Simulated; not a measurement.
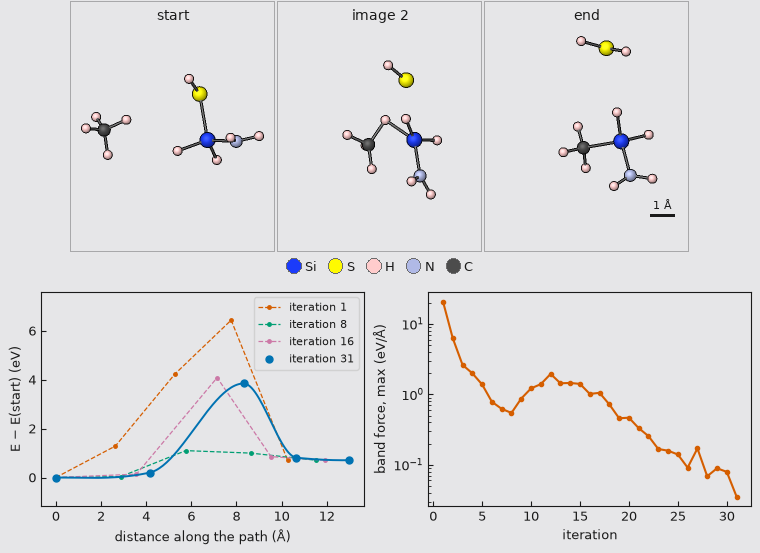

A search for the minimum-energy path of CH9NSSi, made up of SiNH5S and CH4 by the nudged elastic band. Images are numbered from 0 (start) to 4 (end). The plot follows the band through its iterations. Style: ball-and-stick. Shown at a tilt.

All numbers below come from UHF/def2-SVP. Set-up: 3 movable images; climbing image; force threshold 0.05 eV/Å; iteration limit 60; starting path through a guess of the saddle point.

**Did the band converge, and can the barrier be trusted?**

The run is converged, with reservations. The band converged in 31 iterations. The largest component of the band force went from 21 to 0.035 eV/Å. The climbing image converged on the top of the path. Its curvatures weren't checked. So few images resolve the path coarsely. The first iteration put the highest image at 6.44 eV. The highest point, image 2, lies 3.85 eV above the start and 3.14 eV above the end; the end is at +0.71 eV relative to the start.

Limits of the set-up: the start holds two separate molecules, 3.5 Å apart at their closest, whose relative position is a soft coordinate and is computed without a dispersion correction; Hartree-Fock leaves out electron correlation.

The run took 3.5 min on 2 threads of Intel(R) Xeon(R) Processor @ 2.70GHz, on a shared host, peak memory 0.3 GiB.
